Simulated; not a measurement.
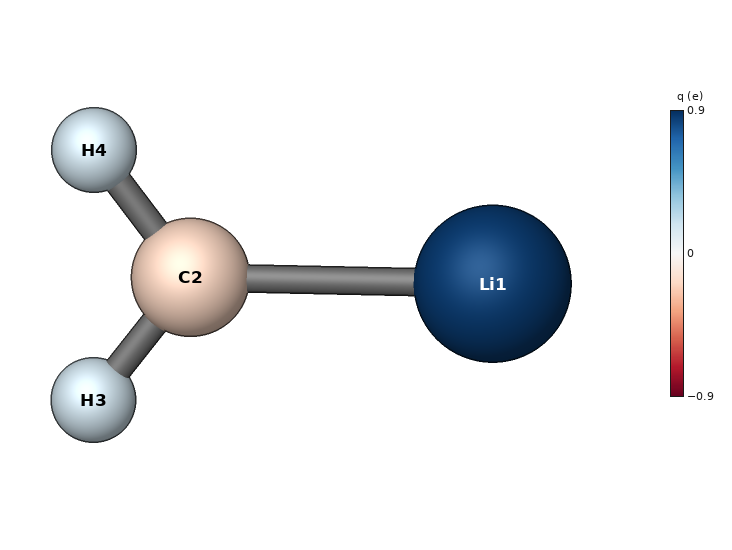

Atoms are coloured by their Mulliken charges. State: charge +1, singlet. The computed structure is the end point of a PBE-D4/def2-SVP optimisation. No frequency run is at hand to confirm it as a minimum. Method: RKS PBE-D4/def2-SVP.

List the Mulliken charges.

```
atom  value (e)
 Li1       0.85
  C2      −0.18
  H3       0.17
  H4       0.17
```

Mulliken values depend strongly on the basis set and can even reverse the polarity of a bond.

Timing: the run behind this (4 atoms in its input) took 7 s (wall time) on 2 threads of Arm Neoverse V2. The host was shared, and the program was a development build.
